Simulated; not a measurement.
## Electronic structure of B2H4S2 (SMILES BSBS) in real space

The calculation's input:

```
crystal:
  periodic: [false, false, false]
  atoms:
    - {symbol: B, position_ang: [-0.346068, 1.761916, -0.711410]}
    - {symbol: S, position_ang: [-0.302453, 0.914303, 0.857663]}
    - {symbol: B, position_ang: [0.158429, -0.775839, 0.382141]}
    - {symbol: S, position_ang: [0.316335, -1.981910, 1.681771]}
    - {symbol: H, position_ang: [-0.100173, 1.182691, -1.722072]}
    - {symbol: H, position_ang: [-0.630726, 2.918993, -0.683831]}
    - {symbol: H, position_ang: [0.346089, -1.058537, -0.756978]}
    - {symbol: H, position_ang: [0.650668, -3.018816, 0.896816]}
basis:
  gaussian: {orbitals: def2-TZVPP}
hamiltonian: {xc: pbe0, dispersion: d4}
output: {orbitals: {seedname: orbitals}}
```

Command:

```sh
dft run in.yaml --threads 2 --pin off --events-out ev --progress --plain --max-ram 4352MiB
```

Geometry: PBE0-D4/def2-TZVP.

All numbers below come from RKS PBE0-D4/def2-TZVPP.

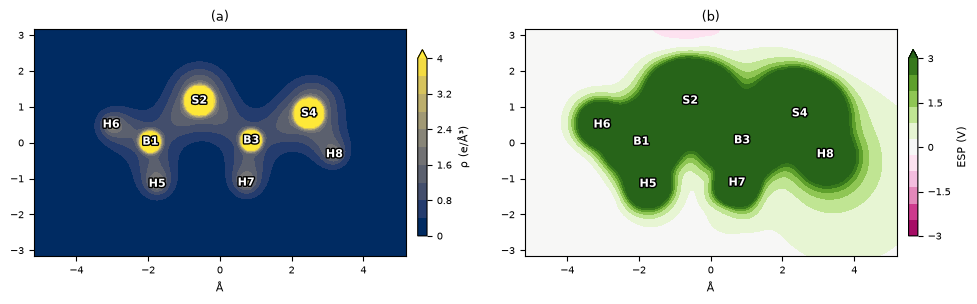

Figure 1. (a) electron density; (b) electrostatic potential on the molecular plane.

### Interpret the plot.

Atoms in the plane: B, S and H.
B–S (1.78 Å): the density is about 1.3 e/Å³ at the midpoint.
B–H (1.19 Å): ρ is about 1.3 e/Å³ halfway.
S–H (1.34 Å): the density is about 1.5 e/Å³ at the midpoint.
In this plane, outside the dense part of the molecule, the potential is most negative (−0.4 V) near S2.

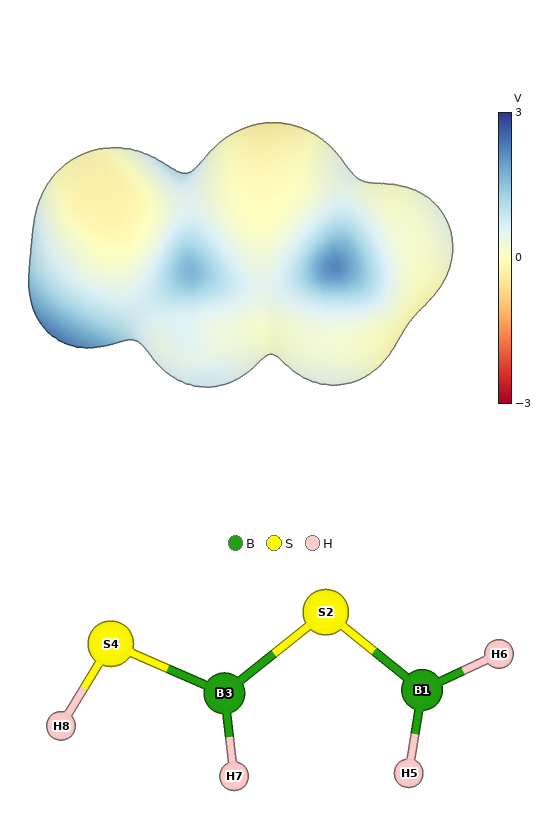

Figure 2. The molecular electrostatic potential painted on the density surface at 0.004 e/bohr³, seen at a tilt; red is negative and blue positive. The bare structure is drawn below in the same view.

### Describe the electrostatic potential map.

The most negative region (about −0.4 V) lies over S2, the most positive (about +2.2 V) over B1 and H8.

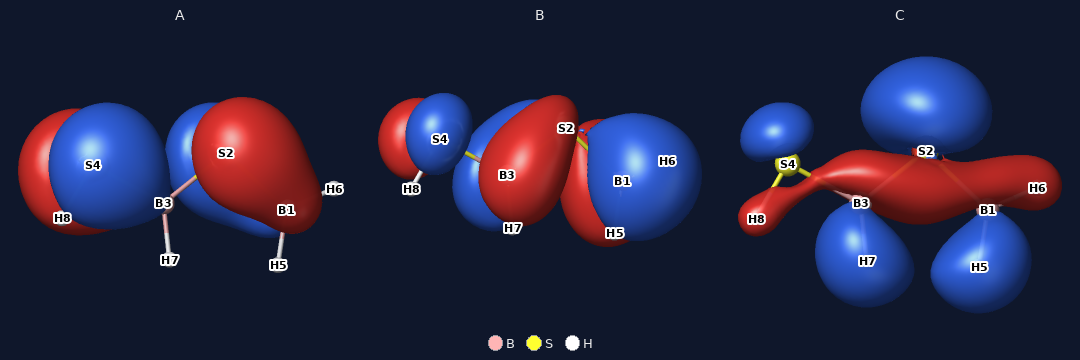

Figure 3. Three frontier orbitals at ±0.08 Å⁻³ᐟ² (blue and red are the two phases), in no order.

### Which picture is the HOMO−1, the HOMO and the LUMO?

C is the HOMO−1 (−8.68 eV). By Hirshfeld shares it lies mainly on S2 (about 50 %), B3 (about 10 %), B1 (about 10 %), H5 (about 10 %) and H7 (about 10 %); it is symmetric in the molecular plane (an in-plane orbital: σ, lone-pair or in-plane π type). A is the HOMO (−8.01 eV). Its weight (Hirshfeld) is mainly on S4 (about 50 %), S2 (about 30 %) and B1 (about 10 %); it changes sign across the molecular plane (π type). B is the LUMO (−1.92 eV). Its weight (Hirshfeld) is mainly on B1 (about 40 %), B3 (about 20 %), S2 (about 15 %) and S4 (about 10 %); it changes sign across the molecular plane (π type); π-bonding across S2–B3; π-antibonding (a node) across B1–S2 and B3–S4.

### What is the HOMO–LUMO gap?

6.09 eV between the orbital energies.

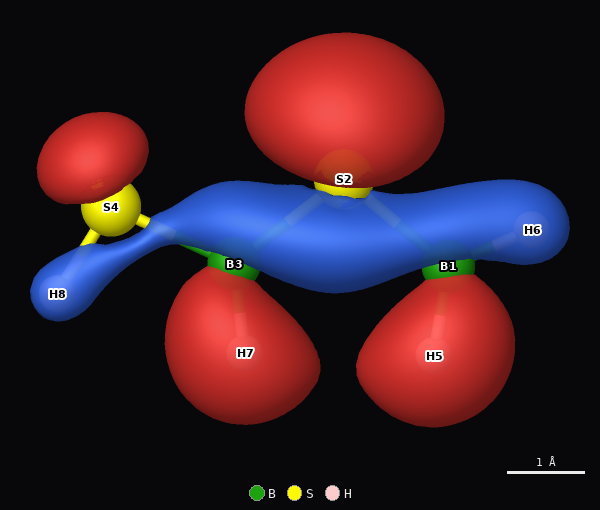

Figure 4. The HOMO−1 at ±0.08 Å⁻³ᐟ² (red and blue are the two phases), seen across its widest extent.

### Where does this orbital lie, and at what energy?

Its weight (Hirshfeld) is mainly on S2 (about 50 %), B3 (about 10 %), B1 (about 10 %), H5 (about 10 %) and H7 (about 10 %); it is symmetric in the molecular plane (an in-plane orbital: σ, lone-pair or in-plane π type). Its energy is −8.68 eV.

The PBE0-D4/def2-TZVPP single point behind this (8 atoms in its input) took 2.8 s of wall time on 2 threads of Intel Xeon Platinum 8124M. The host was shared, so the time is rough. The program was a development build.
